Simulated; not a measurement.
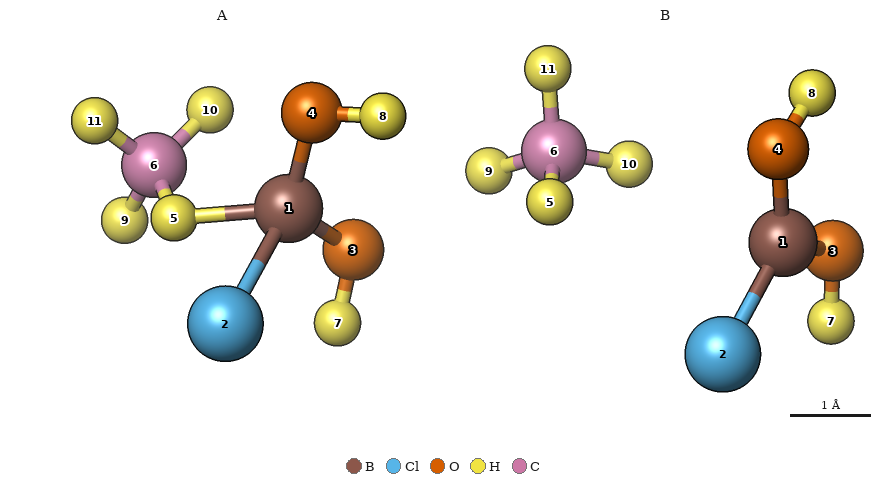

Two geometries of CH$_{6}$BClO$_{2}$ (started from a transition state, displaced along its imaginary mode), drawn at one scale. One is the start of a relaxation, the other its converged end. The picture is a ball-and-stick view, seen at a tilt.

Theory: RKS PBE0-D4/def2-TZVP. Settings: force threshold 0.005 eV/Å; at most 200 steps.

### Which geometry has the lower energy?

Structure B is the relaxed one. The largest move after the best rigid fit is that of H9, 1.18 Å. By element the largest moves are H 1.18 Å, B 0.93 Å, Cl 0.79 Å, O 0.78 Å, C 0.62 Å. Some distances before and after: B1–H5 1.462 → 3.096 Å, B1–C6 2.022 → 3.541 Å, Cl2–H5 2.011 → 3.304 Å, B1–Cl2 2.025 → 1.771 Å. Bonds break, among them: B1–H5 (1.46 → 3.10 Å). Bond angles that change, for instance: H5–C6–H10 124.4° → 109.7°, H5–C6–H11 97.6° → 109.3°, H5–C6–H9 99.8° → 109.5°. The energy falls by 1.864 eV in 35 accepted moves (44 points after the start). Largest force component: 3.2 eV/Å at the start, 0.0047 eV/Å at the end. The line search rejected the trial steps at points 17, 18, 21, 26, 28, 29, 32, 40 and more of the run, counted from 0. The forces were under the threshold at step 19 (counted from 0), but the run went on from there. Cost: 81 s on 8 threads of Arm Neoverse V1, with other jobs on the host.
